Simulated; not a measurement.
**Single-point calculation of In**

- system: In (1 atom in the cell)
- method: DFT, PBE, all-electron PAW with datasets made for the crystal, scalar-relativistic, no spin polarisation

Its volume is 0.80 times that of the source entry. It belongs to a series of runs on one base structure; here: volume scaled by 0.8, crystal datasets. Figures and captions count atoms from 1; the log counts them from 0 in places.

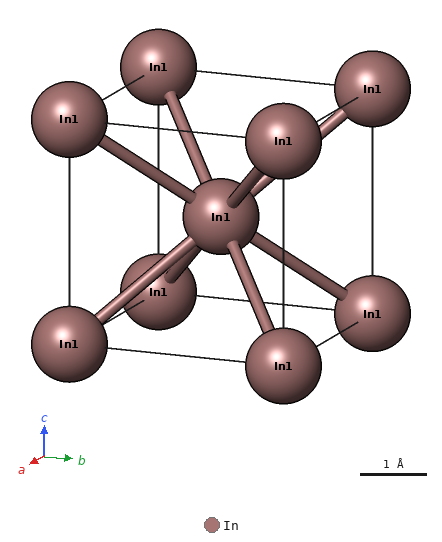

The input geometry (ball-and-stick view of the cell 2 times as large as that of the calculation, set on its symmetry axes, seen slightly off an axis; atoms are numbered from 1 in the order of the input).

Input file:
```yaml
crystal:
  lattice:
    - [-1.7725119607, 1.7725119607, 1.7725119607]
    - [1.7725119607, -1.7725119607, 1.7725119607]
    - [1.7725119607, 1.7725119607, -1.7725119607]
  atoms:
    - { symbol: In, position: [0.0, 0.0, 0.0] }
kpoints:
  mp_grid: { grid: [16, 16, 16] }
scf:
  occupations: { method: fermi_dirac, width: 0.1 }
hamiltonian:
  xc: pbe
  pseudopotentials: { kind: all_electron, datasets: crystal }
output:
  forces: true
  stress: true
  eigenvalues: true
```

Machine: 1 thread of Intel Xeon (Granite Rapids), 64 GiB of memory available, shared host.

Launch command:
```bash
dft run input.yaml --threads 1 --pin off --max-ram 2048MiB --backend cpu --events-out ev --progress --plain --runs-dir out
```

Log:
```
hamiltonian.pseudopotentials.datasets: crystal makes datasets for this crystal and solves the spheres of its atoms anew in each pass: cutoff 260.0 eV, the density's 1040.0 eV; recipe 3b9fbc62406d.33, for an error of 0.50 meV an atom under PBE, 0.5 meV for the cell; an energy difference from a run of another recipe may be off by several times the error for the cell, under r2SCAN by more, where some 0.1 meV an atom stays at smaller errors; In in spheres of 1.376 Å, 13 of its electrons in bands
Engine: dft, x86_64-unknown-linux-gnu
Pseudopotentials: kind: all_electron
Pseudopotential: In, paw, valence charge 13, recommended cutoff 260 eV (normal), crystal/all_electron/pbe/scalar/gaussian/In, Koelling and Harmon's equation, gaussian nucleus
Functional definition: PBE
  parameter kappa = 0.804
  parameter beta = 0.06672455060314922
  exchange = pbe_x(kappa = kappa, mu = beta*pi^2/3)
  correlation = pbe_c(beta = beta)
Crystal: 1 atoms, lattice volume = 22.276 Å³
Basis set: ecut = 260 eV, 201 PW (Γ), exchange–correlation on 36×36×36 points (8 copies of the dense FFT grid, shifted against one another)
Bands: 11, of which v1, the nominal top of the filled ones, is band 7 counted from 1 (6 counted from 0)
Symmetry: 48 space group operations
Space group: Im-3m (ITA 229), of the structure as read, at distance tolerance 2.8e-5 Å
k-points: 145 of 4096
Non-local potential: In, projectors of the file, l = 0: 1, l = 1: 1, l = 2: 2
PAW form: soft (Blöchl's): semilocal exchange-correlation on the pseudo side does not see the compensation charge
PAW one-centre angular grid: In, 590 points (default); XC on its mesh's 1869 points in the sphere
Initial density: superposition of atomic densities (neutral atoms: chi_scale 0, normalization atom)
Initial wavefunctions: pseudopotential atomic-orbital guess
Functional: x = pbe(κ = 0.804, μ = 0.2195149727645171), c = pbe(β = 0.06672455060314922)
iter 1 solved again at ethr=8.21e-4 eV; its pass at ethr=1.00e-1 eV (dr2=1.07e-1 eV) is discarded
SCF iter   1: F=—  HF=-160045.832911 eV  |F-HF|=—  |Δ(HF+E_count)|=         —  Δρ=1.89e-2  dr2=1.05e-1  ethr=8.21e-4  ⟨swp⟩=3.8  Hψ=9229  notcnv=0
preconditioner: auto → none  [metal: Δε(μ)=0.082 eV  Ē_g=20.459 eV  σ=0.100 eV  W_gap=0.20  n_scr=0 (ndim 8)  ℏωp=28.4 eV  f_vac=0.000  D(μ)=0.53/eV (n_scr^D=0)]
SCF iter   2: F=—  HF=-160045.786752 eV  |F-HF|=—  |Δ(HF+E_count)|=   4.62e-2  Δρ=6.22e-3  dr2=1.06e-2  ethr=8.08e-4  ⟨swp⟩=2.1  Hψ=2972  notcnv=0  defer=6
iter 3 solved again at ethr=3.03e-6 eV; its pass at ethr=8.15e-5 eV (dr2=3.94e-4 eV) is discarded
SCF iter   3: F=—  HF=-160045.782207 eV  |F-HF|=—  |Δ(HF+E_count)|=   4.55e-3  Δρ=1.26e-3  dr2=3.93e-4  ethr=3.03e-6  ⟨swp⟩=2.0  Hψ=6275  notcnv=0  defer=4
SCF iter   4: F=—  HF=-160045.782067 eV  |F-HF|=—  |Δ(HF+E_count)|=   1.40e-4  Δρ=3.85e-4  dr2=1.43e-5  ethr=3.02e-6  ⟨swp⟩=3.0  Hψ=3114  notcnv=0
SCF iter   5: F=—  HF=-160045.782092 eV  |F-HF|=—  |Δ(HF+E_count)|=   2.57e-5  Δρ=8.37e-5  dr2=9.88e-7  ethr=1.10e-7  ⟨swp⟩=3.0  Hψ=3299  notcnv=0
SCF iter   6: F=—  HF=-160045.782093 eV  |F-HF|=—  |Δ(HF+E_count)|=   4.21e-7  Δρ=7.35e-6  dr2=1.60e-8  ethr=7.60e-9  ⟨swp⟩=3.0  Hψ=2826  notcnv=0
SCF iter   7: F=-160045.782093 eV  HF=-160045.782093 eV  |F-HF|=1.46e-10  |Δ(HF+E_count)|=   2.18e-8  Δρ=3.68e-7  dr2=3.39e-11  ethr=1.23e-10  ⟨swp⟩=3.0  Hψ=3353  notcnv=0
1 of the run's printed levels, from 37.91 eV on, may lie off, as they stand: their residual norms reach 0.0026 eV (residual_norms_ev in the JSON report holds each one's)
SCF 1 converged in 7 iterations: F = -160045.782094 eV  dr2 = 3.39e-11
  Residual-converged pass: ⟨swp⟩=2.1  Hψ=2048  notcnv=0  max |occ|·‖R‖ = 3.7e-6 eV (tolerance 3.7e-6 eV)  dr2=3.46e-11  dr2_onsite=3.49e-10  max |Δocc| = 1.2e-7
  greatest PAW one-centre occupation: 0.981 electrons in one spin orbital (limit 2), on the In atom at site 0 (counted from 0), in its partial waves of l = 2
SCF converged after 7 iterations
Free energy (F): -160045.782094 eV
Harris-Foulkes:  -160045.782094 eV  (|F-HF|=1.46e-10)
Internal energy: -160045.765447 eV  (E = F + TS)
E sigma→0 (E₀):  -160045.773770 eV
Entropy (-TS):   -0.016647 eV (-16.647 meV/atom)
Past the cutoff: the bands carry plane waves up to 1.75 times it, of which those up to 1.5 times it add -0.000251 eV an atom, each by itself; the spheres take 0.000482 eV an atom off the energy for waves past 1.75 times it
By the cutoff:   a pressure is off by up to 0.008 GPa (1.2 times the spheres' own share and the shells' term, over an atom's volume, and 0.004 GPa: a bound that held against runs at twice the plane waves)
Past the cutoffs: a stress includes 0.0005 GPa for waves and charges beyond them, in addition to the slope of what the spheres take
In the spheres:  the bands' charges fall short by 1.5e-6 e at most (sound up to 1e-3)
Fermi energy:    16.615955 eV
--- Per-component energies (eV) ---
  E_band       = 55.754401
  E_kinetic    = 106.374170
  E_local      = -724.336801  (includes V_loc(G=0)·N_el)
  E_nonlocal   = 253.726544
  E_hartree    = 359.876012
  E_xc         = -52.200587
  E_vxc        = -60.546753  (∫ρ·V_xc dr)
  E_paw        = -161398.563791  (= ΣΔE_a)
  E_vpaw       = -2897.679831  (= ΣTr[D̂ρ^β])
  E_ewald      = -1249.105884
  E_smearing   = -0.016647  (= −TS)
  E_closure    = 2658.464889  (closes the sum)
  Σ components = -160045.782094   (vs F -160045.782094, Δ=0.00e0)
  The terms above E_closure are by the made datasets' own strengths, without shells solved beside the bands.
--- Forces (eV/Å), atoms counted from 1 ---
  atom   1  In     0.00000000    -0.00000000     0.00000000
  max |Σ_I F_I| component: 2.47e-32 eV/Å
--- Stress (GPa, compression-positive) ---
       13.567341      -0.000000       0.000000
       -0.000000      13.567341       0.000000
       -0.000000      -0.000000      13.567341
  P = ⅓ Tr σ = 13.5673 GPa (135.673 kbar)
--- Band table (eV; the first three rows and the last of 145) ---
  k-point 0: bands = ["1.6426", "1.6426", "1.6426", "2.0567", "2.0567", "5.8321", "29.6216", "29.6216", "29.6216", "30.0056"]
  k-point 1: bands = ["1.6358", "1.6479", "1.6668", "2.0493", "2.0566", "5.9347", "28.2762", "29.0223", "29.1732", "29.7108"]
  k-point 2: bands = ["1.6162", "1.6595", "1.7361", "2.0301", "2.0564", "6.2455", "25.8365", "27.8476", "28.1597", "29.3231"]
  k-point 144: bands = ["1.4409", "1.4409", "2.2547", "2.2547", "2.2547", "17.8223", "17.8223", "17.8223", "18.8918", "22.1749"]
```

Results in brief:

- outcome: converged
- space group (tolerance 0.01 Å): Im-3m (229)
- electrons in bands (core shells apart): 13
- free energy: −160045.7821 eV
- Fermi energy: 16.616 eV
- pressure: 13.57 GPa
- largest force (length of the vector): under 0.001 eV/Å
- wall time: 6.4 s
- peak memory: 0.37 GiB

The program warns: some printed levels are not accurate. The cell is under a pressure of 13.6 GPa at this level, so it is not at its equilibrium volume.
